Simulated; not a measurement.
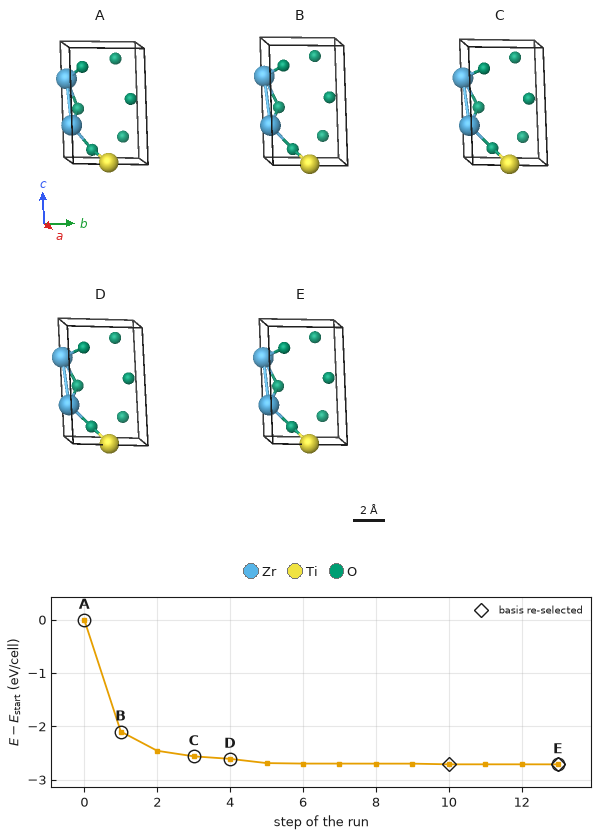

Frames of a relaxation of solid Zr2TiO6 (a generated structure, set up in P1) (coarse preliminary run), marked on the history of the run. Style: ball-and-stick. Shown: the cell of the calculation, slightly off an axis.

Level of theory: DFT PBE, scalar-relativistic, plane waves, PAW.

Input file:
```yaml
crystal:
  lattice:
    - [0.0567261982, 3.1869998762, 0.0347137011]
    - [-0.1742658895, 0.0500098542, 4.9212445542]
    - [7.3970052721, -1.460695488, -0.0078104672]
  atoms:
    - { symbol: Zr, position: [0.409887926, 1.0191970361, 0.698545323] }
    - { symbol: Zr, position: [0.6550246728, 0.0375980843, 0.3121740594] }
    - { symbol: Ti, position: [0.9551432635, 0.4795203965, 0.0104788713] }
    - { symbol: O, position: [0.4242858856, 0.6803705779, 0.8783997221] }
    - { symbol: O, position: [0.8382281448, 0.8159058673, 0.5554963049] }
    - { symbol: O, position: [0.1665064512, 0.7785993421, 0.1924855805] }
    - { symbol: O, position: [0.8535798752, 0.1827897995, 0.827694214] }
    - { symbol: O, position: [0.1588633663, 0.1907348774, 0.4279444289] }
    - { symbol: O, position: [0.5384804145, 0.315284019, 0.0967814958] }
basis:
  ecutwfc: 420
kpoints:
  mp_grid: { grid: [4, 4, 4] }
hamiltonian:
  xc: pbe
scf:
  occupations: { method: gaussian, width: 0.1 }
  lower_state_search: "off"
output:
  forces: true
  stress: true
  eigenvalues: true
relax:
  adjacent_minimum: "off"
  f_tol: 0.025
  max_steps: 60
  cell: { stress_tol: 0.25 }
```

Launched with:
```bash
dft run input.yaml --threads 4 --pin off --max-ram 8192MiB --backend cpu --events-out ev --progress --plain --runs-dir out
```

Describe the path.

The largest move relative to the cell is that of O7, 0.30 Å roughly along [3 2 −1]. Largest moves by element: O 0.30 Å, Zr 0.22 Å, Ti 0.18 Å. Cell: a 3.188 → 3.240 Å (+1.6 %), b 4.925 → 4.914 Å (−0.2 %), c 7.540 → 7.635 Å (+1.3 %), α 92.2° → 92.6°, β 100.2° → 102.2°, γ 88.8° → 90.0°. Volume +1.9 %. Near-neighbour distances that change, for instance: Zr1–O7 1.761 → 2.136 Å, Ti3–O9 2.022 → 2.362 Å, Zr2–O8 1.848 → 2.096 Å, Ti3–O4 2.060 → 1.833 Å. Among the angles between lasting bonds that change: Zr1–O7–Ti3 119.0° → 139.7°, Zr1–O7–Ti3 137.1° → 120.9°, O7–Ti3–O9 82.4° → 95.8°. The space group (tolerance 0.01 Å) goes from P1 (No. 1) to C2 (No. 5). After 11 accepted moves (13 points after the start) the energy has fallen by 2.710 eV per cell of the calculation. Largest force component: 5.6 eV/Å at the start, 0.0026 eV/Å at the end. The pressure goes from 10.11 to 0.01 GPa. At 2 points the geometry stayed and the basis and grid were re-selected for the new cell (energy shift of 12.9 meV per cell of the calculation at most each time). Energy changes below include the shifts from bases selected anew. From step 0 to 1: O5 moves most (0.19 Å), volume +2.0 %, energy −2.095 eV per cell of the calculation. From step 1 to 3: O atoms move most (0.15 Å), volume −0.8 %, energy −0.465 eV per cell of the calculation. From step 3 to 4: Ti3 moves most (0.20 Å), volume +1.8 %, energy −47.6 meV per cell of the calculation. From step 4 to 13: Ti3 moves most (0.08 Å), volume −1.0 %, energy −0.103 eV per cell of the calculation.

The PBE cell relaxation behind this (9 atoms in its input) took 66 s of wall time on 4 threads of Arm Neoverse V2, with a peak memory of 0.52 GiB. The host was shared with other jobs. The program was a development build.
